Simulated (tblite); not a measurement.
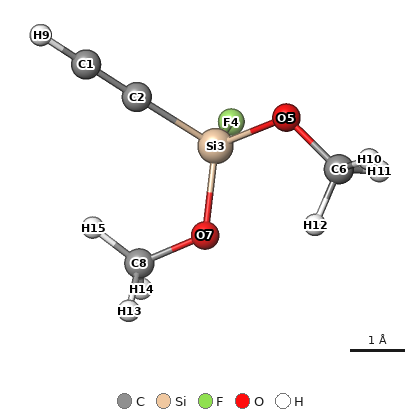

*The starting structure (ball-and-stick view, seen at a tilt; atoms are numbered from 1 in the order of the input).*

Bond lengths as drawn: C–C 1.20 Å, C–H 1.08 to 1.14 Å, C–O 1.37 Å, C–Si 1.83 Å, F–Si 1.72 Å and O–Si 1.68 to 1.72 Å.

## Geometry relaxation, with input and output: C₄H₇FO₂Si

System: C₄H₇FO₂Si, SMILES C#C[Si](F)(OC)OC.
Method: GFN2-xTB geometry optimisation, gas phase (tblite 0.8.0).

### Input
```
{"job": {"kind": "relax", "xc": "GFN2-xTB", "basis": "xTB"}, "charge": 0, "multiplicity": 1}
C     -1.472100     2.576800     0.711200
C     -0.876300     1.726200     0.103900
Si     0.074800     0.439000    -0.789900
F     -0.187400     0.599900    -2.482000
O      1.725600     0.778100    -0.434500
C      2.515300    -0.346400    -0.426300
O     -0.325100    -1.103700    -0.272900
C     -1.653600    -1.373400    -0.079800
H     -2.009300     3.341300     1.243100
H      3.415300    -0.173900     0.235400
H      2.892800    -0.652700    -1.425800
H      1.991100    -1.226900     0.049500
H     -1.723000    -2.091100     0.795800
H     -2.083400    -1.964300    -0.951500
H     -2.289200    -0.520800     0.196000
```

The first line tells a small driver script what to run in tblite; the rest is the geometry in Å.

Machine: 1 CPU thread, shared host.

Launched with:
```bash
OMP_NUM_THREADS=1 python <driver script> task.json out
```

### The program's output
```
step      E/eV     max force
  0    -728.24440    3.113
  1    -728.67743    1.694
  2    -728.80491    1.159
  3    -728.82448    2.903
  4    -728.88203    0.585
  5    -728.89580    0.395
  6    -728.91032    0.302
  7    -728.92742    0.482
  8    -728.94190    0.421
  9    -728.95349    0.288
 10    -728.96122    0.200
 11    -728.96791    0.219
 12    -728.97436    0.223
 13    -728.98024    0.188
 14    -728.98455    0.173
 15    -728.98767    0.151
 16    -728.99054    0.171
 17    -728.99318    0.137
 18    -728.99504    0.093
 19    -728.99630    0.096
 20    -728.99745    0.110
 21    -728.99871    0.099
 22    -728.99977    0.065
 23    -729.00041    0.055
 24    -729.00088    0.072
 25    -729.00153    0.089
 26    -729.00244    0.088
 27    -729.00346    0.093
 28    -729.00437    0.076
 29    -729.00522    0.069
 30    -729.00619    0.076
 31    -729.00725    0.078
 32    -729.00812    0.074
 33    -729.00877    0.065
 34    -729.00946    0.069
 35    -729.01044    0.094
 36    -729.01162    0.094
 37    -729.01255    0.067
 38    -729.01306    0.050
 39    -729.01340    0.045
 40    -729.01383    0.064
 41    -729.01442    0.069
 42    -729.01506    0.056
 43    -729.01560    0.052
 44    -729.01611    0.061
 45    -729.01682    0.074
 46    -729.01787    0.085
 47    -729.01906    0.080
 48    -729.02005    0.074
 49    -729.02085    0.069
 50    -729.02174    0.085
 51    -729.02292    0.138
 52    -729.02421    0.110
 53    -729.02515    0.095
 54    -729.02574    0.056
 55    -729.02606    0.058
 56    -729.02655    0.055
 57    -729.02680    0.049
 58    -729.02698    0.028
 59    -729.02713    0.032
 60    -729.02732    0.037
 61    -729.02747    0.025
 62    -729.02758    0.027
 63    -729.02768    0.023
 64    -729.02783    0.031
 65    -729.02802    0.041
 66    -729.02823    0.040
 67    -729.02848    0.049
 68    -729.02882    0.052
 69    -729.02935    0.094
 70    -729.03005    0.125
 71    -729.03072    0.112
 72    -729.03123    0.068
 73    -729.03166    0.054
 74    -729.03198    0.181
 75    -729.03252    0.112
 76    -729.03302    0.086
 77    -729.03357    0.052
 78    -729.03386    0.047
 79    -729.03419    0.033
 80    -729.03441    0.030
 81    -729.03454    0.026
 82    -729.03462    0.025
 83    -729.03468    0.021
 84    -729.03472    0.024
 85    -729.03478    0.023
 86    -729.03488    0.031
 87    -729.03510    0.051
 88    -729.03548    0.065
 89    -729.03600    0.063
 90    -729.03652    0.043
 91    -729.03688    0.036
 92    -729.03708    0.034
 93    -729.03721    0.024
 94    -729.03723    0.060
 95    -729.03737    0.026
 96    -729.03742    0.013
 97    -729.03747    0.014
 98    -729.03752    0.023
 99    -729.03759    0.024
100    -729.03765    0.026
101    -729.03770    0.014
102    -729.03773    0.013
103    -729.03776    0.017
104    -729.03779    0.014
105    -729.03781    0.014
106    -729.03784    0.013
107    -729.03786    0.014
108    -729.03789    0.020
109    -729.03792    0.017
110    -729.03796    0.017
111    -729.03802    0.025
112    -729.03810    0.031
113    -729.03824    0.042
114    -729.03841    0.035
115    -729.03861    0.035
116    -729.03882    0.026
117    -729.03897    0.019
118    -729.03905    0.014
119    -729.03910    0.009
```

### Trajectory as extended XYZ (Å, eV, eV/Å), 7 of the 120 frames kept, from step=0 to step=119
```
15
Properties=species:S:1:pos:R:3:forces:R:3 step=0 energy=-728.24440
C    -1.4721    2.5768    0.7112   -0.3030   0.3800   0.2320
C    -0.8763    1.7262    0.1039   -0.1670   0.3410   0.0920
Si    0.0748    0.4390   -0.7899    1.6600   0.0110  -0.9120
F    -0.1874    0.5999   -2.4820    0.2970  -0.3240   2.0960
O     1.7256    0.7781   -0.4345   -2.9500  -0.5520  -0.8280
C     2.5153   -0.3464   -0.4263    1.6760  -1.7120   1.1060
O    -0.3251   -1.1037   -0.2729    0.9650   2.2480  -0.9060
C    -1.6536   -1.3734   -0.0798   -1.6840  -2.3590   0.7440
H    -2.0093    3.3413    1.2431    0.4020  -0.5940  -0.3910
H     3.4153   -0.1739    0.2354   -0.7100   0.1450  -0.6520
H     2.8928   -0.6527   -1.4258   -0.3600   0.2980   0.4380
H     1.9911   -1.2269    0.0495    0.4500   0.6870  -0.6140
H    -1.7230   -2.0911    0.7958    0.1160   0.5770  -0.6670
H    -2.0834   -1.9643   -0.9515    0.3540   0.9580   0.7070
H    -2.2892   -0.5208    0.1960    0.2560  -0.1050  -0.4450
15
Properties=species:S:1:pos:R:3:forces:R:3 step=20 energy=-728.99745
C    -1.4820    2.6455    0.7034    0.0020   0.0070   0.0050
C    -0.8045    1.8759    0.0768    0.0320  -0.0320   0.0220
Si    0.0724    0.5010   -0.7937   -0.0660   0.0160   0.0860
F    -0.2273    0.6420   -2.3755    0.0120   0.0090   0.0370
O     1.6500    0.5961   -0.5132   -0.0630   0.0270  -0.0130
C     2.6053   -0.4281   -0.4038   -0.0010   0.0270  -0.0160
O    -0.4370   -0.9495   -0.2958    0.0140  -0.0190   0.0340
C    -1.7291   -1.4385   -0.0600    0.0230   0.0010  -0.0220
H    -2.0539    3.3445    1.2474    0.0650  -0.0240  -0.0740
H     3.4220   -0.0624    0.2181   -0.0050   0.0410   0.0280
H     2.9891   -0.6738   -1.3942    0.0280  -0.0450  -0.0390
H     2.1709   -1.3204    0.0475    0.0050  -0.0010  -0.0070
H    -1.6742   -2.1454    0.7711   -0.0060   0.0260  -0.0410
H    -2.0937   -1.9526   -0.9517   -0.0300   0.0160   0.0060
H    -2.4122   -0.6262    0.1959   -0.0100  -0.0480  -0.0050
15
Properties=species:S:1:pos:R:3:forces:R:3 step=40 energy=-729.01383
C    -1.4253    2.7142    0.6939    0.0010  -0.0090  -0.0030
C    -0.7884    1.8505    0.1544    0.0320   0.0160  -0.0140
Si    0.0412    0.4560   -0.7292   -0.0400   0.0060  -0.0370
F    -0.3397    0.6360   -2.2907    0.0180  -0.0190   0.0120
O     1.6291    0.5620   -0.5560   -0.0330   0.0540   0.0080
C     2.6379   -0.4003   -0.4105   -0.0070  -0.0020   0.0060
O    -0.4582   -0.9998   -0.2384    0.0090   0.0110   0.0170
C    -1.7625   -1.4895   -0.0843   -0.0150  -0.0110   0.0080
H    -1.9667    3.4832    1.1671    0.0360  -0.0160   0.0000
H     3.4201    0.0289    0.2155    0.0240   0.0240   0.0200
H     3.0539   -0.6512   -1.3876   -0.0020   0.0080  -0.0320
H     2.2537   -1.3059    0.0566   -0.0270  -0.0360   0.0190
H    -1.7395   -2.2496    0.6979   -0.0190  -0.0160  -0.0210
H    -2.1100   -1.9343   -1.0194    0.0250   0.0060   0.0060
H    -2.4500   -0.6921    0.2033   -0.0030  -0.0150   0.0120
15
Properties=species:S:1:pos:R:3:forces:R:3 step=60 energy=-729.02732
C    -1.3060    2.8045    0.6807    0.0050  -0.0200  -0.0200
C    -0.7679    1.8911    0.1164   -0.0190   0.0270   0.0170
Si   -0.0082    0.4183   -0.6937   -0.0070  -0.0160  -0.0120
F    -0.4060    0.4529   -2.2609    0.0100   0.0200   0.0000
O     1.5735    0.5753   -0.5089   -0.0090   0.0030   0.0080
C     2.6252   -0.3439   -0.3987   -0.0030  -0.0040  -0.0130
O    -0.5052   -0.9991   -0.0971    0.0070  -0.0030   0.0040
C    -1.7924   -1.5571   -0.1079    0.0090  -0.0050   0.0020
H    -1.7632    3.6175    1.1664   -0.0030   0.0170  -0.0050
H     3.4001    0.1172    0.2148    0.0130  -0.0180   0.0130
H     3.0321   -0.5671   -1.3871   -0.0100   0.0110  -0.0220
H     2.2887   -1.2707    0.0656    0.0030  -0.0070   0.0220
H    -1.7805   -2.4277    0.5476    0.0070  -0.0160   0.0010
H    -2.0646   -1.8641   -1.1195   -0.0050   0.0110  -0.0010
H    -2.5302   -0.8391    0.2544    0.0010   0.0000   0.0040
15
Properties=species:S:1:pos:R:3:forces:R:3 step=79 energy=-729.03419
C    -1.2867    2.8914    0.6255    0.0050  -0.0290  -0.0110
C    -0.7785    1.9238    0.1282   -0.0140   0.0260   0.0140
Si   -0.0228    0.4243   -0.6324    0.0080  -0.0140  -0.0020
F    -0.3507    0.4669   -2.2168    0.0000  -0.0100  -0.0010
O     1.5467    0.5758   -0.3519    0.0150   0.0010  -0.0290
C     2.6027   -0.3456   -0.3936    0.0050   0.0060   0.0040
O    -0.5253   -1.0032   -0.0710    0.0010  -0.0010   0.0300
C    -1.7874   -1.6110   -0.1137    0.0040   0.0120  -0.0140
H    -1.7189    3.7457    1.0601   -0.0170   0.0110   0.0030
H     3.4295    0.0847    0.1715    0.0260  -0.0110   0.0110
H     2.9202   -0.5183   -1.4246   -0.0300   0.0130   0.0040
H     2.3059   -1.2948    0.0538    0.0110  -0.0100   0.0000
H    -1.7114   -2.5636    0.4124   -0.0110   0.0210  -0.0010
H    -2.0925   -1.7877   -1.1464   -0.0130   0.0010  -0.0200
H    -2.5353   -0.9805    0.3715    0.0100  -0.0150   0.0120
15
Properties=species:S:1:pos:R:3:forces:R:3 step=99 energy=-729.03759
C    -1.3230    2.9033    0.5902   -0.0060   0.0110   0.0110
C    -0.7717    1.9354    0.1427    0.0060  -0.0130  -0.0190
Si   -0.0045    0.4202   -0.5743   -0.0010   0.0020  -0.0020
F    -0.3245    0.4237   -2.1626    0.0100  -0.0050   0.0100
O     1.5649    0.5651   -0.2856    0.0000  -0.0100   0.0000
C     2.6153   -0.3577   -0.4055    0.0080   0.0020  -0.0030
O    -0.5307   -0.9906    0.0089    0.0040  -0.0090  -0.0070
C    -1.7888   -1.5972   -0.1125   -0.0120   0.0080   0.0080
H    -1.7869    3.7602    0.9858   -0.0030   0.0040   0.0050
H     3.4749    0.0538    0.1238    0.0020   0.0050   0.0090
H     2.8730   -0.5033   -1.4566   -0.0060  -0.0020  -0.0050
H     2.3411   -1.3187    0.0323    0.0020   0.0090  -0.0020
H    -1.7121   -2.6007    0.3071   -0.0040   0.0030  -0.0090
H    -2.0910   -1.6572   -1.1594   -0.0030  -0.0100  -0.0050
H    -2.5405   -1.0282    0.4382    0.0020   0.0050   0.0100
15
Properties=species:S:1:pos:R:3:forces:R:3 step=119 energy=-729.03910
C    -1.3414    2.8613    0.5787   -0.0010   0.0050  -0.0040
C    -0.7734    1.9039    0.1289    0.0000   0.0010   0.0000
Si    0.0116    0.3910   -0.5734   -0.0040   0.0020  -0.0030
F    -0.2572    0.3986   -2.1711    0.0040  -0.0010   0.0070
O     1.5707    0.5381   -0.2383   -0.0030   0.0060  -0.0010
C     2.6482   -0.3436   -0.4061    0.0020  -0.0050  -0.0010
O    -0.5430   -1.0175   -0.0114    0.0060  -0.0030   0.0010
C    -1.8276   -1.5716   -0.1038   -0.0060  -0.0040   0.0020
H    -1.8191    3.7125    0.9705    0.0000   0.0000   0.0040
H     3.5107    0.0945    0.0966    0.0030   0.0060   0.0030
H     2.8725   -0.4732   -1.4666    0.0010   0.0000  -0.0080
H     2.4244   -1.3165    0.0332   -0.0010  -0.0080   0.0030
H    -1.7758   -2.5902    0.2811    0.0010  -0.0020  -0.0010
H    -2.1713   -1.5877   -1.1395    0.0000  -0.0010  -0.0020
H    -2.5339   -0.9916    0.4936   -0.0020   0.0040   0.0010
```

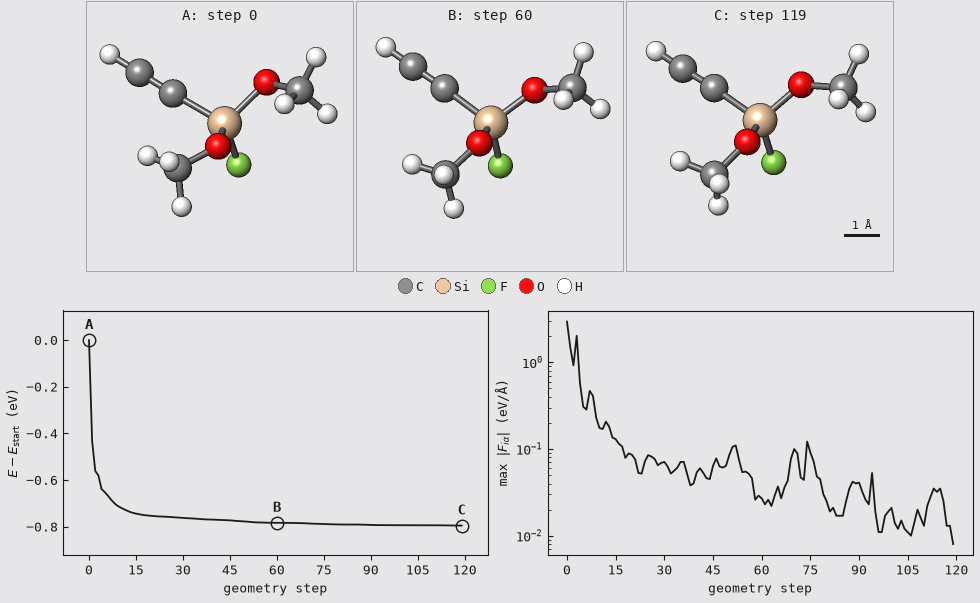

*Frames of the relaxation (ball-and-stick view, seen at a tilt) above the curves, on which the letters mark them (steps are counted from 0).*

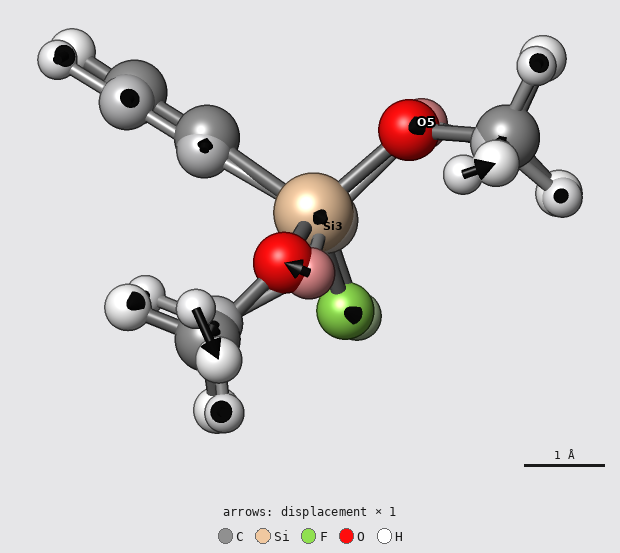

*Start (faint) and end (solid) with the displacements as black arrows, at true length (ball-and-stick view, seen at a tilt). The two geometries are laid on each other by the best rigid fit.*

After 119 geometry steps the energy has fallen by 0.795 eV. Largest force component: 3 eV/Å at the start, 0.008 eV/Å at the end. The atom that moves furthest after the best rigid fit is H13 (0.71 Å). Largest moves by element: H 0.71 Å, F 0.38 Å, O 0.35 Å, C 0.34 Å, Si 0.23 Å. Among the contacts that change: Si3–O5 1.722 → 1.601 Å, Si3–F4 1.720 → 1.620 Å, Si3–O7 1.675 → 1.615 Å, C8–H14 1.137 → 1.091 Å. Among the angles that change: Si3–O5–C6 113.0° → 131.7°, Si3–O7–C8 117.2° → 129.5°, O7–C8–H15 116.4° → 110.3°. (Atoms are counted from 1 in the order of the input.)

### Results in brief

- outcome: converged
- total energy: −729.0391 eV
- wall time: 1.3 s
- peak memory: 0.18 GiB

Hardware: one thread of Arm Neoverse N1. The machine was shared with other jobs.
